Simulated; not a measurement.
Molecular dynamics, with input and output: AlH4O2F (part 1 of 3)

AlH4O2F, computed with RKS PBE/6-31G*.

It belongs to a series of runs on one base structure; here: dynamics from the highest image of the converged band. Figures and captions count atoms from 1; the log counts them from 0 in places.

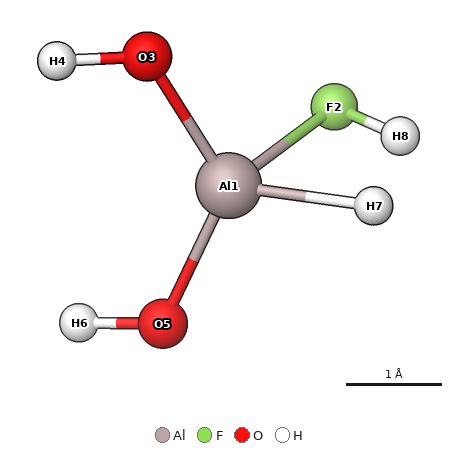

The starting structure (ball-and-stick view, seen at a tilt; atoms are numbered from 1 in the order of the input). Sticks mark near contacts. Bond lengths as drawn: Al–F 2.03 Å, Al–H 1.64 Å, Al–O 1.73 Å, F–H 0.99 Å and H–O 0.97 Å.

**Input**
```yaml
crystal:
  periodic: [false, false, false]
  atoms:
    - { symbol: Al, position_ang: [0.005833, 0.381848, -0.083486] }
    - { symbol: F, position_ang: [0.038132, 0.132721, 1.928172] }
    - { symbol: O, position_ang: [1.505647, -0.322135, -0.573393] }
    - { symbol: H, position_ang: [1.557473, -0.924217, -1.333961] }
    - { symbol: O, position_ang: [-1.569942, -0.065286, -0.634151] }
    - { symbol: H, position_ang: [-1.749568, -0.974157, -0.929911] }
    - { symbol: H, position_ang: [0.082107, 1.934771, 0.44557] }
    - { symbol: H, position_ang: [0.066317, 1.120854, 1.83596] }
basis:
  gaussian: { orbitals: "6-31G*" }
hamiltonian:
  xc: pbe
md:
  timestep: 0.5
  n_steps: 200
  ensemble: nve
  temperature: 300.0
  initial_velocities: maxwell_boltzmann
  seed: 3937
```

Hardware: 1 thread of AMD EPYC (Zen 3), 64 GiB of memory available, shared host.

Launched with:
```bash
dft run input.yaml --threads 1 --pin off --max-ram 2048MiB --backend cpu --events-out ev --progress --plain --runs-dir out
```

**The program's output**
```
Engine: dft, x86_64-unknown-linux-gnu
Functional definition: PBE
  parameter kappa = 0.804
  parameter beta = 0.06672455060314922
  exchange = pbe_x(kappa = kappa, mu = beta*pi^2/3)
  correlation = pbe_c(beta = beta)
790 factors; their error is unknown
mean field evaluation 1: about -13451.7397 eV, gradient 8.4e1 eV
mean field evaluation 2: about -13392.0824 eV, gradient 1.8e2 eV
mean field evaluation 4: about -13463.5954 eV, gradient 1.7e1 eV
mean field evaluation 8: about -13464.0102 eV, gradient 4.0e-2 eV
mean field -13463.97974611 eV, -494.7921294562 hartree, gradient 6.8e-5 eV, S^2 0.000000; 0 other end points of the search recorded, 0 dependent functions left out
the calculation of the forces begins
reference -13463.97979489 eV, -494.7921312488 hartree; 21, 21 occupied and 51, 51 virtual orbitals, 790 factors
md step     0: t =     0.00 fs  T =   300.0 K  F+E_penalty+E_count = -13463.97974611 eV  E_kin = 0.232668 eV  conserved = -13463.74707811 eV  (24 SCF iters)
these checks for a lower state are left out or cut short: starts, cluster_reference, orbital_swaps, neighbouring_geometries, increment
790 factors; their error is unknown
mean field evaluation 16: about -13464.0035 eV, gradient 8.8e-1 eV
mean field -13463.97569717 eV, -494.7919806604 hartree, gradient 1.0e-5 eV, S^2 0.000000; 0 other end points of the search recorded, 0 dependent functions left out
the calculation of the forces begins
reference -13463.97574598 eV, -494.7919824541 hartree; 21, 21 occupied and 51, 51 virtual orbitals, 790 factors
md step     1: t =     0.50 fs  T =   294.9 K  F+E_penalty+E_count = -13463.97569717 eV  E_kin = 0.228697 eV  conserved = -13463.74700061 eV  (28 SCF iters)
[... from here on the SCF iterations and repeated set-up lines of each step are left out, up to the last step ...]
md step     2: t =     1.00 fs  T =   282.4 K  F+E_penalty+E_count = -13463.96576044 eV  E_kin = 0.219022 eV  conserved = -13463.74673802 eV  (27 SCF iters)
md step     3: t =     1.50 fs  T =   267.8 K  F+E_penalty+E_count = -13463.95407754 eV  E_kin = 0.207659 eV  conserved = -13463.74641825 eV  (27 SCF iters)
md step     4: t =     2.00 fs  T =   257.0 K  F+E_penalty+E_count = -13463.94557451 eV  E_kin = 0.199339 eV  conserved = -13463.74623519 eV  (28 SCF iters)
md step     5: t =     2.50 fs  T =   253.7 K  F+E_penalty+E_count = -13463.94305229 eV  E_kin = 0.196745 eV  conserved = -13463.74630748 eV  (27 SCF iters)
md step     6: t =     3.00 fs  T =   256.4 K  F+E_penalty+E_count = -13463.94543334 eV  E_kin = 0.198855 eV  conserved = -13463.74657878 eV  (28 SCF iters)
md step     7: t =     3.50 fs  T =   260.1 K  F+E_penalty+E_count = -13463.94858754 eV  E_kin = 0.201720 eV  conserved = -13463.74686768 eV  (28 SCF iters)
md step     8: t =     4.00 fs  T =   259.2 K  F+E_penalty+E_count = -13463.94802918 eV  E_kin = 0.201018 eV  conserved = -13463.74701108 eV  (29 SCF iters)
md step     9: t =     4.50 fs  T =   250.7 K  F+E_penalty+E_count = -13463.94141477 eV  E_kin = 0.194456 eV  conserved = -13463.74695905 eV  (29 SCF iters)
md step    10: t =     5.00 fs  T =   235.5 K  F+E_penalty+E_count = -13463.92939779 eV  E_kin = 0.182632 eV  conserved = -13463.74676557 eV  (29 SCF iters)
md step    11: t =     5.50 fs  T =   217.1 K  F+E_penalty+E_count = -13463.91487748 eV  E_kin = 0.168349 eV  conserved = -13463.74652873 eV  (28 SCF iters)
md step    12: t =     6.00 fs  T =   200.1 K  F+E_penalty+E_count = -13463.90150150 eV  E_kin = 0.155163 eV  conserved = -13463.74633898 eV  (28 SCF iters)
md step    13: t =     6.50 fs  T =   188.2 K  F+E_penalty+E_count = -13463.89222551 eV  E_kin = 0.145969 eV  conserved = -13463.74625612 eV  (29 SCF iters)
md step    14: t =     7.00 fs  T =   183.1 K  F+E_penalty+E_count = -13463.88833821 eV  E_kin = 0.142035 eV  conserved = -13463.74630345 eV  (28 SCF iters)
md step    15: t =     7.50 fs  T =   183.9 K  F+E_penalty+E_count = -13463.88908312 eV  E_kin = 0.142617 eV  conserved = -13463.74646585 eV  (28 SCF iters)
md step    16: t =     8.00 fs  T =   187.3 K  F+E_penalty+E_count = -13463.89192118 eV  E_kin = 0.145234 eV  conserved = -13463.74668700 eV  (27 SCF iters)
md step    17: t =     8.50 fs  T =   189.0 K  F+E_penalty+E_count = -13463.89346007 eV  E_kin = 0.146587 eV  conserved = -13463.74687324 eV  (25 SCF iters)
md step    18: t =     9.00 fs  T =   185.7 K  F+E_penalty+E_count = -13463.89094479 eV  E_kin = 0.144025 eV  conserved = -13463.74691988 eV  (28 SCF iters)
md step    19: t =     9.50 fs  T =   176.7 K  F+E_penalty+E_count = -13463.88384731 eV  E_kin = 0.137076 eV  conserved = -13463.74677087 eV  (28 SCF iters)
md step    20: t =    10.00 fs  T =   165.2 K  F+E_penalty+E_count = -13463.87463378 eV  E_kin = 0.128149 eV  conserved = -13463.74648466 eV  (28 SCF iters)
md step    21: t =    10.50 fs  T =   156.7 K  F+E_penalty+E_count = -13463.86777547 eV  E_kin = 0.121540 eV  conserved = -13463.74623571 eV  (28 SCF iters)
md step    22: t =    11.00 fs  T =   155.9 K  F+E_penalty+E_count = -13463.86708778 eV  E_kin = 0.120887 eV  conserved = -13463.74620120 eV  (27 SCF iters)
md step    23: t =    11.50 fs  T =   163.4 K  F+E_penalty+E_count = -13463.87310291 eV  E_kin = 0.126691 eV  conserved = -13463.74641163 eV  (28 SCF iters)
md step    24: t =    12.00 fs  T =   175.2 K  F+E_penalty+E_count = -13463.88262139 eV  E_kin = 0.135899 eV  conserved = -13463.74672209 eV  (28 SCF iters)
md step    25: t =    12.50 fs  T =   185.6 K  F+E_penalty+E_count = -13463.89084952 eV  E_kin = 0.143912 eV  conserved = -13463.74693791 eV  (28 SCF iters)
md step    26: t =    13.00 fs  T =   190.0 K  F+E_penalty+E_count = -13463.89433286 eV  E_kin = 0.147377 eV  conserved = -13463.74695611 eV  (28 SCF iters)
md step    27: t =    13.50 fs  T =   188.0 K  F+E_penalty+E_count = -13463.89259822 eV  E_kin = 0.145796 eV  conserved = -13463.74680187 eV  (28 SCF iters)
md step    28: t =    14.00 fs  T =   182.2 K  F+E_penalty+E_count = -13463.88787261 eV  E_kin = 0.141298 eV  conserved = -13463.74657425 eV  (28 SCF iters)
md step    29: t =    14.50 fs  T =   176.9 K  F+E_penalty+E_count = -13463.88360843 eV  E_kin = 0.137230 eV  conserved = -13463.74637808 eV  (28 SCF iters)
md step    30: t =    15.00 fs  T =   176.1 K  F+E_penalty+E_count = -13463.88284019 eV  E_kin = 0.136555 eV  conserved = -13463.74628565 eV  (28 SCF iters)
md step    31: t =    15.50 fs  T =   181.4 K  F+E_penalty+E_count = -13463.88700787 eV  E_kin = 0.140681 eV  conserved = -13463.74632710 eV  (28 SCF iters)
md step    32: t =    16.00 fs  T =   192.1 K  F+E_penalty+E_count = -13463.89545280 eV  E_kin = 0.148961 eV  conserved = -13463.74649151 eV  (28 SCF iters)
md step    33: t =    16.50 fs  T =   204.8 K  F+E_penalty+E_count = -13463.90559402 eV  E_kin = 0.158865 eV  conserved = -13463.74672855 eV  (28 SCF iters)
md step    34: t =    17.00 fs  T =   215.1 K  F+E_penalty+E_count = -13463.91375829 eV  E_kin = 0.166807 eV  conserved = -13463.74695090 eV  (28 SCF iters)
md step    35: t =    17.50 fs  T =   218.6 K  F+E_penalty+E_count = -13463.91658677 eV  E_kin = 0.169536 eV  conserved = -13463.74705118 eV  (25 SCF iters)
md step    36: t =    18.00 fs  T =   213.7 K  F+E_penalty+E_count = -13463.91269673 eV  E_kin = 0.165747 eV  conserved = -13463.74694995 eV  (28 SCF iters)
md step    37: t =    18.50 fs  T =   202.7 K  F+E_penalty+E_count = -13463.90383315 eV  E_kin = 0.157169 eV  conserved = -13463.74666442 eV  (28 SCF iters)
md step    38: t =    19.00 fs  T =   191.0 K  F+E_penalty+E_count = -13463.89449778 eV  E_kin = 0.148156 eV  conserved = -13463.74634173 eV  (28 SCF iters)
md step    39: t =    19.50 fs  T =   185.0 K  F+E_penalty+E_count = -13463.88965812 eV  E_kin = 0.143473 eV  conserved = -13463.74618560 eV  (28 SCF iters)
md step    40: t =    20.00 fs  T =   187.5 K  F+E_penalty+E_count = -13463.89169949 eV  E_kin = 0.145399 eV  conserved = -13463.74630028 eV  (28 SCF iters)
md step    41: t =    20.50 fs  T =   196.4 K  F+E_penalty+E_count = -13463.89888818 eV  E_kin = 0.152287 eV  conserved = -13463.74660071 eV  (29 SCF iters)
md step    42: t =    21.00 fs  T =   206.0 K  F+E_penalty+E_count = -13463.90662005 eV  E_kin = 0.159730 eV  conserved = -13463.74688999 eV  (29 SCF iters)
md step    43: t =    21.50 fs  T =   210.6 K  F+E_penalty+E_count = -13463.91036130 eV  E_kin = 0.163347 eV  conserved = -13463.74701388 eV  (28 SCF iters)
md step    44: t =    22.00 fs  T =   207.7 K  F+E_penalty+E_count = -13463.90803612 eV  E_kin = 0.161094 eV  conserved = -13463.74694245 eV  (28 SCF iters)
md step    45: t =    22.50 fs  T =   198.4 K  F+E_penalty+E_count = -13463.90059138 eV  E_kin = 0.153848 eV  conserved = -13463.74674344 eV  (28 SCF iters)
md step    46: t =    23.00 fs  T =   186.3 K  F+E_penalty+E_count = -13463.89103462 eV  E_kin = 0.144519 eV  conserved = -13463.74651524 eV  (28 SCF iters)
md step    47: t =    23.50 fs  T =   176.1 K  F+E_penalty+E_count = -13463.88291201 eV  E_kin = 0.136571 eV  conserved = -13463.74634094 eV  (28 SCF iters)
md step    48: t =    24.00 fs  T =   171.1 K  F+E_penalty+E_count = -13463.87896586 eV  E_kin = 0.132693 eV  conserved = -13463.74627249 eV  (28 SCF iters)
md step    49: t =    24.50 fs  T =   172.7 K  F+E_penalty+E_count = -13463.88027287 eV  E_kin = 0.133944 eV  conserved = -13463.74632913 eV  (27 SCF iters)
md step    50: t =    25.00 fs  T =   179.8 K  F+E_penalty+E_count = -13463.88592795 eV  E_kin = 0.139433 eV  conserved = -13463.74649530 eV  (28 SCF iters)
md step    51: t =    25.50 fs  T =   189.0 K  F+E_penalty+E_count = -13463.89331627 eV  E_kin = 0.146601 eV  conserved = -13463.74671524 eV  (28 SCF iters)
md step    52: t =    26.00 fs  T =   196.2 K  F+E_penalty+E_count = -13463.89903019 eV  E_kin = 0.152134 eV  conserved = -13463.74689631 eV  (28 SCF iters)
md step    53: t =    26.50 fs  T =   197.8 K  F+E_penalty+E_count = -13463.90033418 eV  E_kin = 0.153396 eV  conserved = -13463.74693805 eV  (26 SCF iters)
md step    54: t =    27.00 fs  T =   193.3 K  F+E_penalty+E_count = -13463.89668449 eV  E_kin = 0.149892 eV  conserved = -13463.74679291 eV  (28 SCF iters)
md step    55: t =    27.50 fs  T =   185.5 K  F+E_penalty+E_count = -13463.89037872 eV  E_kin = 0.143853 eV  conserved = -13463.74652549 eV  (27 SCF iters)
md step    56: t =    28.00 fs  T =   179.5 K  F+E_penalty+E_count = -13463.88550832 eV  E_kin = 0.139207 eV  conserved = -13463.74630157 eV  (26 SCF iters)
md step    57: t =    28.50 fs  T =   179.5 K  F+E_penalty+E_count = -13463.88546002 eV  E_kin = 0.139185 eV  conserved = -13463.74627541 eV  (26 SCF iters)
md step    58: t =    29.00 fs  T =   185.9 K  F+E_penalty+E_count = -13463.89063967 eV  E_kin = 0.144178 eV  conserved = -13463.74646175 eV  (28 SCF iters)
md step    59: t =    29.50 fs  T =   195.4 K  F+E_penalty+E_count = -13463.89824807 eV  E_kin = 0.151521 eV  conserved = -13463.74672678 eV  (27 SCF iters)
md step    60: t =    30.00 fs  T =   202.9 K  F+E_penalty+E_count = -13463.90424395 eV  E_kin = 0.157339 eV  conserved = -13463.74690504 eV  (28 SCF iters)
md step    61: t =    30.50 fs  T =   204.9 K  F+E_penalty+E_count = -13463.90582770 eV  E_kin = 0.158912 eV  conserved = -13463.74691600 eV  (28 SCF iters)
md step    62: t =    31.00 fs  T =   201.1 K  F+E_penalty+E_count = -13463.90272619 eV  E_kin = 0.155940 eV  conserved = -13463.74678586 eV  (26 SCF iters)
md step    63: t =    31.50 fs  T =   193.8 K  F+E_penalty+E_count = -13463.89687393 eV  E_kin = 0.150276 eV  conserved = -13463.74659768 eV  (27 SCF iters)
md step    64: t =    32.00 fs  T =   186.6 K  F+E_penalty+E_count = -13463.89117120 eV  E_kin = 0.144736 eV  conserved = -13463.74643506 eV  (27 SCF iters)
md step    65: t =    32.50 fs  T =   182.9 K  F+E_penalty+E_count = -13463.88816997 eV  E_kin = 0.141817 eV  conserved = -13463.74635291 eV  (27 SCF iters)
md step    66: t =    33.00 fs  T =   184.1 K  F+E_penalty+E_count = -13463.88917419 eV  E_kin = 0.142802 eV  conserved = -13463.74637227 eV  (27 SCF iters)
md step    67: t =    33.50 fs  T =   190.0 K  F+E_penalty+E_count = -13463.89387663 eV  E_kin = 0.147392 eV  conserved = -13463.74648460 eV  (26 SCF iters)
md step    68: t =    34.00 fs  T =   198.4 K  F+E_penalty+E_count = -13463.90048975 eV  E_kin = 0.153834 eV  conserved = -13463.74665549 eV  (28 SCF iters)
md step    69: t =    34.50 fs  T =   205.6 K  F+E_penalty+E_count = -13463.90631366 eV  E_kin = 0.159487 eV  conserved = -13463.74682646 eV  (28 SCF iters)
md step    70: t =    35.00 fs  T =   208.6 K  F+E_penalty+E_count = -13463.90868783 eV  E_kin = 0.161764 eV  conserved = -13463.74692337 eV  (28 SCF iters)
md step    71: t =    35.50 fs  T =   205.4 K  F+E_penalty+E_count = -13463.90616102 eV  E_kin = 0.159279 eV  conserved = -13463.74688191 eV  (28 SCF iters)
md step    72: t =    36.00 fs  T =   197.0 K  F+E_penalty+E_count = -13463.89945007 eV  E_kin = 0.152757 eV  conserved = -13463.74669353 eV  (26 SCF iters)
md step    73: t =    36.50 fs  T =   187.0 K  F+E_penalty+E_count = -13463.89150304 eV  E_kin = 0.145062 eV  conserved = -13463.74644111 eV  (25 SCF iters)
md step    74: t =    37.00 fs  T =   180.4 K  F+E_penalty+E_count = -13463.88618781 eV  E_kin = 0.139914 eV  conserved = -13463.74627333 eV  (27 SCF iters)
md step    75: t =    37.50 fs  T =   180.2 K  F+E_penalty+E_count = -13463.88605262 eV  E_kin = 0.139749 eV  conserved = -13463.74630405 eV  (28 SCF iters)
md step    76: t =    38.00 fs  T =   185.8 K  F+E_penalty+E_count = -13463.89064388 eV  E_kin = 0.144127 eV  conserved = -13463.74651728 eV  (28 SCF iters)
md step    77: t =    38.50 fs  T =   193.4 K  F+E_penalty+E_count = -13463.89674396 eV  E_kin = 0.149967 eV  conserved = -13463.74677685 eV  (28 SCF iters)
md step    78: t =    39.00 fs  T =   197.9 K  F+E_penalty+E_count = -13463.90038274 eV  E_kin = 0.153449 eV  conserved = -13463.74693383 eV  (28 SCF iters)
md step    79: t =    39.50 fs  T =   196.2 K  F+E_penalty+E_count = -13463.89908835 eV  E_kin = 0.152167 eV  conserved = -13463.74692184 eV  (28 SCF iters)
md step    80: t =    40.00 fs  T =   188.5 K  F+E_penalty+E_count = -13463.89295671 eV  E_kin = 0.146186 eV  conserved = -13463.74677045 eV  (28 SCF iters)
md step    81: t =    40.50 fs  T =   177.6 K  F+E_penalty+E_count = -13463.88426644 eV  E_kin = 0.137705 eV  conserved = -13463.74656097 eV  (28 SCF iters)
md step    82: t =    41.00 fs  T =   167.5 K  F+E_penalty+E_count = -13463.87625514 eV  E_kin = 0.129878 eV  conserved = -13463.74637687 eV  (27 SCF iters)
md step    83: t =    41.50 fs  T =   161.9 K  F+E_penalty+E_count = -13463.87180523 eV  E_kin = 0.125528 eV  conserved = -13463.74627695 eV  (26 SCF iters)
md step    84: t =    42.00 fs  T =   162.7 K  F+E_penalty+E_count = -13463.87248511 eV  E_kin = 0.126196 eV  conserved = -13463.74628906 eV  (28 SCF iters)
md step    85: t =    42.50 fs  T =   169.8 K  F+E_penalty+E_count = -13463.87808821 eV  E_kin = 0.131678 eV  conserved = -13463.74641023 eV  (28 SCF iters)
md step    86: t =    43.00 fs  T =   180.6 K  F+E_penalty+E_count = -13463.88668161 eV  E_kin = 0.140074 eV  conserved = -13463.74660736 eV  (28 SCF iters)
md step    87: t =    43.50 fs  T =   191.3 K  F+E_penalty+E_count = -13463.89515508 eV  E_kin = 0.148337 eV  conserved = -13463.74681793 eV  (27 SCF iters)
md step    88: t =    44.00 fs  T =   197.6 K  F+E_penalty+E_count = -13463.90024085 eV  E_kin = 0.153283 eV  conserved = -13463.74695763 eV  (27 SCF iters)
md step    89: t =    44.50 fs  T =   197.1 K  F+E_penalty+E_count = -13463.89984100 eV  E_kin = 0.152893 eV  conserved = -13463.74694799 eV  (28 SCF iters)
```

Time and hardware: the PBE/6-31G* dynamics run behind this (8 atoms in its input) took 4.6 min of wall time on one thread of AMD EPYC 7R43 (Zen 3). The machine was shared, so the time is rough. The program was a development build.
